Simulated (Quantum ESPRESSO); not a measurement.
# 2H-WSeTe, 1 layer: a series in biaxial strain, part 5 of 8

Wanted: a table for 2H-WSeTe, 1 layer against biaxial strain, and what can be fitted to it.

Quantum ESPRESSO 7.5; plane-wave DFT, PBE, GBRV ultrasoft pseudopotentials.

So far. Step 3 (Relaxation with pw.x, -4 %): The relaxation lowers the energy by 18 meV an atom. Step 6 (Band structure, -4 %): Along this path the valence top lies at K and the conduction bottom between K and Γ.

### Step 7. Ground state, -4 %

Level of this step: plane-wave DFT, PBE, PseudoDojo fully relativistic norm-conserving pseudopotentials (Quantum ESPRESSO 7.5).

m0.soc.in reads:

```
&control
  prefix = 'm0.soc'
  outdir = './out'
  pseudo_dir = './pseudo'
  calculation = 'scf'
  tprnfor = .true.
/
&system
  ibrav = 0
  nat = 3
  ntyp = 3
  ecutwfc = 78
  ecutrho = 312
  occupations = 'smearing'
  smearing = 'fd'
  degauss = 0.002
  noncolin = .true.
  lspinorb = .true.
  nbnd = 52
/
&electrons
  conv_thr = 1e-07
  mixing_beta = 0.4
  electron_maxstep = 120
  mixing_mode = 'plain'
/
ATOMIC_SPECIES
  Te  127.6000  Te.dojo-fr-pbe-0.4-standard.upf
  W   183.8400  W.dojo-fr-pbe-0.4-standard.upf
  Se  78.9710  Se.dojo-fr-pbe-0.4-standard.upf
CELL_PARAMETERS angstrom
  3.30244993824000 0.00000000000000 0.00000000000000
  -1.65122496864000 2.86000554144000 0.00000000000000
  0.00000000000000 0.00000000000000 18.85754675600000
ATOMIC_POSITIONS crystal
  Te  0.333333333300 0.666666666700 0.403902498700
  W   0.000000000000 0.000000000000 0.507076185300
  Se  0.333333333300 0.666666666700 0.595870553100
K_POINTS automatic
  6 6 1 0 0 0
```

Started as:

```console
$ OMP_NUM_THREADS=1 mpirun -n 4 pw.x -nk 2 -in m0.soc.in > m0.soc.out
```

What it wrote:

```text
[banner, memory and clock lines left out]
Program PWSCF v.7.5 starts
[citation notice left out]

[...]
Message from routine setup:
[...]
bravais-lattice index     =            0
     lattice parameter (alat)  =       6.2407  a.u.
     unit-cell volume          =    1201.9459 (a.u.)^3
     number of atoms/cell      =            3
     number of atomic types    =            3
     number of electrons       =        46.00
     number of Kohn-Sham states=           52
     kinetic-energy cutoff     =      78.0000  Ry
     charge density cutoff     =     312.0000  Ry
     scf convergence threshold =      1.0E-07
     mixing beta               =       0.4000
     number of iterations used =            8  plain     mixing
     Exchange-correlation= PBE
                           (   1   4   3   4   0   0   0)
     Non magnetic calculation with spin-orbit

[...]
PseudoPot. # 1 for Te read from file:
     ./pseudo/Te.dojo-fr-pbe-0.4-standard.upf
     Pseudo is Norm-conserving + core correction, Zval = 16.0
     Generated using ONCVPSP code by D. R. Hamann
     Using radial grid of 1324 points, 10 beta functions with:
                l(1) =   0
                l(2) =   0
                l(3) =   1
                l(4) =   1
                l(5) =   1
                l(6) =   1
                l(7) =   2
                l(8) =   2
                l(9) =   2
               l(10) =   2

     PseudoPot. # 2 for W  read from file:
     ./pseudo/W.dojo-fr-pbe-0.4-standard.upf
     Pseudo is Norm-conserving + core correction, Zval = 14.0
     Generated using ONCVPSP code by D. R. Hamann
     Using radial grid of 1396 points, 14 beta functions with:
                l(1) =   0
                l(2) =   0
                l(3) =   1
                l(4) =   1
                l(5) =   1
                l(6) =   1
                l(7) =   2
                l(8) =   2
                l(9) =   2
               l(10) =   2
               l(11) =   3
               l(12) =   3
               l(13) =   3
               l(14) =   3

     PseudoPot. # 3 for Se read from file:
     ./pseudo/Se.dojo-fr-pbe-0.4-standard.upf
     Pseudo is Norm-conserving + core correction, Zval = 16.0
     Generated using ONCVPSP code by D. R. Hamann
     Using radial grid of 1214 points, 10 beta functions with:
                l(1) =   0
                l(2) =   0
                l(3) =   1
                l(4) =   1
                l(5) =   1
                l(6) =   1
                l(7) =   2
                l(8) =   2
                l(9) =   2
               l(10) =   2

     atomic species   valence    mass     pseudopotential
     Te               16.00   127.60000     Te( 1.00)
     W                14.00   183.84000     W ( 1.00)
     Se               16.00    78.97100     Se( 1.00)

      6 Sym. Ops. (no inversion) found

[...]
number of k points=     7  Fermi-Dirac smearing, width (Ry)=  0.0020
[...]
Dense  grid:   112107 G-vectors     FFT dimensions: (  36,  36, 216)

     Initial potential from superposition of free atoms

     starting charge      45.9992, renormalised to      46.0000

     negative rho (up, down):  3.645E-05 0.000E+00
     Starting wfcs are   56 randomized atomic wfcs

     per-process dynamical memory:   130.1 Mb

     Self-consistent Calculation

     iteration #  1     ecut=    78.00 Ry     beta= 0.40
     Davidson diagonalization with overlap
     ethr =  1.00E-02,  avg # of iterations =  2.3

     Threshold (ethr) on eigenvalues was too large:
     Diagonalizing with lowered threshold

     Davidson diagonalization with overlap
     ethr =  3.36E-04,  avg # of iterations =  3.6

     negative rho (up, down):  1.845E-05 0.000E+00

     total energy              =    -604.02177661 Ry
     estimated scf accuracy    <       0.19205370 Ry

     iteration #  2     ecut=    78.00 Ry     beta= 0.40
[...]
negative rho (up, down):  1.447E-05 0.000E+00

[...]
total energy              =    -604.01136547 Ry
     estimated scf accuracy    <       0.79187501 Ry

     iteration #  3     ecut=    78.00 Ry     beta= 0.40
[...]
negative rho (up, down):  8.663E-06 0.000E+00

[...]
total energy              =    -604.08992024 Ry
     estimated scf accuracy    <       0.01851201 Ry

     iteration #  4     ecut=    78.00 Ry     beta= 0.40
[...]
negative rho (up, down):  2.339E-06 0.000E+00

[...]
total energy              =    -604.09292734 Ry
     estimated scf accuracy    <       0.01564678 Ry

     iteration #  5     ecut=    78.00 Ry     beta= 0.40
[...]
negative rho (up, down):  6.506E-07 0.000E+00

[...]
total energy              =    -604.09441521 Ry
     estimated scf accuracy    <       0.00106733 Ry

     iteration #  6     ecut=    78.00 Ry     beta= 0.40
[...]
negative rho (up, down):  1.058E-07 0.000E+00

[...]
total energy              =    -604.09465673 Ry
     estimated scf accuracy    <       0.00062050 Ry

     iteration #  7     ecut=    78.00 Ry     beta= 0.40
[...]
total energy              =    -604.09471629 Ry
     estimated scf accuracy    <       0.00001661 Ry

     iteration #  8     ecut=    78.00 Ry     beta= 0.40
[...]
total energy              =    -604.09472102 Ry
     estimated scf accuracy    <       0.00001845 Ry

     iteration #  9     ecut=    78.00 Ry     beta= 0.40
[...]
total energy              =    -604.09472340 Ry
     estimated scf accuracy    <       0.00000012 Ry

     iteration # 10     ecut=    78.00 Ry     beta= 0.40
[...]
End of self-consistent calculation

          k = 0.0000 0.0000 0.0000 ( 14003 PWs)   bands (ev):

   -71.6203 -71.6203 -46.0320 -46.0320 -45.9994 -45.9994 -45.1457 -45.1457
   -45.1178 -45.1178 -45.1025 -45.1025 -43.0192 -43.0192 -35.5701 -35.5701
   -35.5223 -35.5223 -34.1210 -34.1210 -34.0789 -34.0789 -34.0647 -34.0647
   -33.3103 -33.3103 -33.1358 -33.1358 -12.3230 -12.3230 -10.9898 -10.9898
    -4.1728  -4.1728  -0.8102  -0.8102   0.0049   0.0049   0.1877   0.1877
     1.1638   1.1638   1.6647   1.6647   1.7035   1.7035   5.0207   5.0207
     5.2611   5.2611   5.6888   5.6888

          k = 0.0000 0.1925 0.0000 ( 13963 PWs)   bands (ev):

   -71.6179 -71.6179 -46.0317 -46.0317 -45.9993 -45.9992 -45.1454 -45.1447
   -45.1182 -45.1182 -45.1027 -45.1018 -43.0307 -43.0271 -35.5670 -35.5669
   -35.5251 -35.5217 -34.1207 -34.1125 -34.0816 -34.0811 -34.0644 -34.0611
   -33.3178 -33.3061 -33.1787 -33.1774 -11.9575 -11.9119 -10.6543 -10.6295
    -3.6592  -3.6191  -1.3020  -1.2411  -0.7480  -0.5148   0.2067   0.2454
     0.4803   0.9000   1.1640   1.2982   1.3952   1.5459   4.0880   4.0902
     4.6574   4.7611   4.9414   5.0622

[...]
the Fermi energy is     2.7107 ev

!    total energy              =    -604.09472349 Ry
     estimated scf accuracy    <       0.00000001 Ry
     smearing contrib. (-TS)   =      -0.00000000 Ry
     internal energy E=F+TS    =    -604.09472349 Ry

     The total energy is F=E-TS. E is the sum of the following terms:
     one-electron contribution =   -2568.48363052 Ry
     hartree contribution      =    1283.07909518 Ry
     xc contribution           =    -131.01338946 Ry
     ewald contribution        =     812.32320130 Ry

     convergence has been achieved in  10 iterations

     Forces acting on atoms (cartesian axes, Ry/au):

     atom    1 type  1   force =     0.00000000    0.00000000    0.00196313
     atom    2 type  2   force =     0.00000000    0.00000000   -0.00311608
     atom    3 type  3   force =     0.00000000    0.00000000    0.00115295

     Total force =     0.003859     Total SCF correction =     0.000654
     SCF correction compared to forces is large: reduce conv_thr to get better values

[...]
```

It took 62 s on 4 MPI ranks of Arm Neoverse V2, shared host; peak memory 0.94 GiB; 4.1 min of CPU time.

Read from the output:

```
free energy                          : -8219.1274 eV
Fermi energy                         : 2.711 eV
valence top, on the run's zero       : 2.178 eV
conduction bottom, on the run's zero : 3.282 eV
gap by band count                    : 1.105 eV
```

### Step 8. Band structure, -4 %

m0.soc.bands.in reads:

```
&control
  prefix = 'm0.soc.bands'
  outdir = './out'
  pseudo_dir = './pseudo'
  calculation = 'bands'
/
&system
  ibrav = 0
  nat = 3
  ntyp = 3
  ecutwfc = 78
  ecutrho = 312
  occupations = 'smearing'
  smearing = 'fd'
  degauss = 0.002
  noncolin = .true.
  lspinorb = .true.
  nbnd = 52
/
&electrons
  conv_thr = 1e-07
  mixing_beta = 0.4
  electron_maxstep = 120
  mixing_mode = 'plain'
/
ATOMIC_SPECIES
  Te  127.6000  Te.dojo-fr-pbe-0.4-standard.upf
  W   183.8400  W.dojo-fr-pbe-0.4-standard.upf
  Se  78.9710  Se.dojo-fr-pbe-0.4-standard.upf
CELL_PARAMETERS angstrom
  3.30244993824000 0.00000000000000 0.00000000000000
  -1.65122496864000 2.86000554144000 0.00000000000000
  0.00000000000000 0.00000000000000 18.85754675600000
ATOMIC_POSITIONS crystal
  Te  0.333333333300 0.666666666700 0.403902498700
  W   0.000000000000 0.000000000000 0.507076185300
  Se  0.333333333300 0.666666666700 0.595870553100
K_POINTS crystal_b
4
  0.0000000000 0.0000000000 0.0000000000 10
  0.5000000000 0.0000000000 0.0000000000 10
  0.3333333333 0.3333333333 0.0000000000 10
  0.0000000000 0.0000000000 0.0000000000 1
```

Started as:

```console
$ cp -r out/m0.soc.save out/m0.soc.bands.save
$ cp out/m0.soc.xml out/m0.soc.bands.xml
$ OMP_NUM_THREADS=1 mpirun -n 4 pw.x -nk 4 -in m0.soc.bands.in > m0.soc.bands.out
```

What it wrote:

```text
[banner, memory and clock lines left out]
Program PWSCF v.7.5 starts
[citation notice left out]

[...]
Message from routine setup:
[...]
bravais-lattice index     =            0
     lattice parameter (alat)  =       6.2407  a.u.
     unit-cell volume          =    1201.9459 (a.u.)^3
     number of atoms/cell      =            3
     number of atomic types    =            3
     number of electrons       =        46.00
     number of Kohn-Sham states=           52
     kinetic-energy cutoff     =      78.0000  Ry
     charge density cutoff     =     312.0000  Ry
     Exchange-correlation= PBE
                           (   1   4   3   4   0   0   0)
     Non magnetic calculation with spin-orbit

[...]
PseudoPot. # 1 for Te read from file:
     ./pseudo/Te.dojo-fr-pbe-0.4-standard.upf
     Pseudo is Norm-conserving + core correction, Zval = 16.0
     Generated using ONCVPSP code by D. R. Hamann
     Using radial grid of 1324 points, 10 beta functions with:
                l(1) =   0
                l(2) =   0
                l(3) =   1
                l(4) =   1
                l(5) =   1
                l(6) =   1
                l(7) =   2
                l(8) =   2
                l(9) =   2
               l(10) =   2

     PseudoPot. # 2 for W  read from file:
     ./pseudo/W.dojo-fr-pbe-0.4-standard.upf
     Pseudo is Norm-conserving + core correction, Zval = 14.0
     Generated using ONCVPSP code by D. R. Hamann
     Using radial grid of 1396 points, 14 beta functions with:
                l(1) =   0
                l(2) =   0
                l(3) =   1
                l(4) =   1
                l(5) =   1
                l(6) =   1
                l(7) =   2
                l(8) =   2
                l(9) =   2
               l(10) =   2
               l(11) =   3
               l(12) =   3
               l(13) =   3
               l(14) =   3

     PseudoPot. # 3 for Se read from file:
     ./pseudo/Se.dojo-fr-pbe-0.4-standard.upf
     Pseudo is Norm-conserving + core correction, Zval = 16.0
     Generated using ONCVPSP code by D. R. Hamann
     Using radial grid of 1214 points, 10 beta functions with:
                l(1) =   0
                l(2) =   0
                l(3) =   1
                l(4) =   1
                l(5) =   1
                l(6) =   1
                l(7) =   2
                l(8) =   2
                l(9) =   2
               l(10) =   2

     atomic species   valence    mass     pseudopotential
     Te               16.00   127.60000     Te( 1.00)
     W                14.00   183.84000     W ( 1.00)
     Se               16.00    78.97100     Se( 1.00)

      6 Sym. Ops. (no inversion) found

[...]
number of k points=    31  Fermi-Dirac smearing, width (Ry)=  0.0020
[...]
Dense  grid:   112107 G-vectors     FFT dimensions: (  36,  36, 216)

     The potential is recalculated from file :
     ./out/m0.soc.bands.save/charge-density

     Starting wfcs are   56 randomized atomic wfcs

     Band Structure Calculation
     Davidson diagonalization with overlap

     ethr =  2.17E-10,  avg # of iterations = 44.5

     End of band structure calculation

          k = 0.0000 0.0000 0.0000 ( 14003 PWs)   bands (ev):

   -71.6193 -71.6193 -46.0323 -46.0323 -45.9997 -45.9997 -45.1460 -45.1460
   -45.1181 -45.1181 -45.1028 -45.1028 -43.0182 -43.0182 -35.5710 -35.5710
   -35.5231 -35.5231 -34.1218 -34.1218 -34.0797 -34.0797 -34.0655 -34.0655
   -33.3095 -33.3095 -33.1349 -33.1349 -12.3231 -12.3231 -10.9902 -10.9902
    -4.1727  -4.1727  -0.8103  -0.8103   0.0054   0.0054   0.1881   0.1881
     1.1641   1.1641   1.6649   1.6649   1.7038   1.7038   5.0208   5.0208
     5.2612   5.2612   5.6885   5.6885

          k = 0.0500 0.0289 0.0000 ( 13969 PWs)   bands (ev):

   -71.6190 -71.6190 -46.0323 -46.0323 -45.9996 -45.9996 -45.1460 -45.1458
   -45.1181 -45.1181 -45.1029 -45.1026 -43.0198 -43.0185 -35.5707 -35.5707
   -35.5238 -35.5226 -34.1228 -34.1200 -34.0800 -34.0799 -34.0658 -34.0647
   -33.3113 -33.3076 -33.1393 -33.1393 -12.2930 -12.2794 -10.9621 -10.9558
    -4.1281  -4.1156  -0.8481  -0.8358  -0.0543  -0.0251   0.1579   0.1938
     1.0358   1.2214   1.5558   1.6351   1.6620   1.7226   4.9380   4.9516
     5.1935   5.2128   5.5086   5.5269

[...]
```

It took 2.6 min on 4 MPI ranks; peak memory 1 GiB; 11 min of CPU time.

Read from the output:

| Quantity | Value |
| --- | --- |
| conduction bottom, on the run's zero | 3.215 eV |
| gap by band count | 1.037 eV |

Band numbers count within the set of bands kept for display. The electronic bands at the labelled points (eV, zero at the highest filled level of the SCF mesh; v1 is the highest filled band, c1 the lowest empty one):

| point | v4 | v3 | v2 | v1 | c1 | c2 | c3 | c4 |
| --- | --- | --- | --- | --- | --- | --- | --- | --- |
| Γ | -0.51 | -0.51 | -0.47 | -0.47 | 2.84 | 2.84 | 3.08 | 3.08 |
| M | -1.19 | -1.19 | -0.33 | -0.33 | 2.02 | 2.02 | 2.42 | 2.42 |
| K | -2.50 | -2.42 | -0.39 | 0.00 | 1.55 | 1.69 | 2.04 | 2.16 |
| Γ | -0.51 | -0.51 | -0.47 | -0.47 | 2.84 | 2.84 | 3.08 | 3.08 |

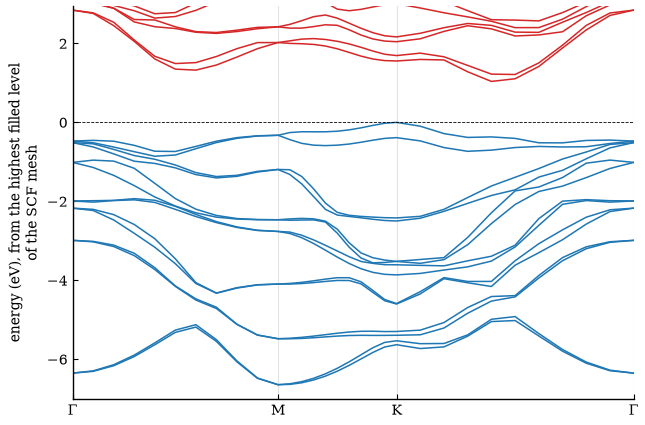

Electronic bands along the path; lines of filled and empty bands in two colours.

Along this path the valence top lies at K and the conduction bottom between K and Γ.

(Continued in part 6 of 8.)

[Logs are printed without paths, hosts, clocks, repeated set-up lines and the standing remarks that a program may print on its own settings, such as how far it seeks lower states.]

[Hosts, paths, dates, database ids (printed as entryN), source tags and the programs' standing remarks are cut or masked in the printed files.]

[Maps of the electrostatic potential energy from the unnamed code leave out the sawtooth potential of an applied field or a dipole correction, so their vacuum need not be flat; planar profiles and work functions include it.]
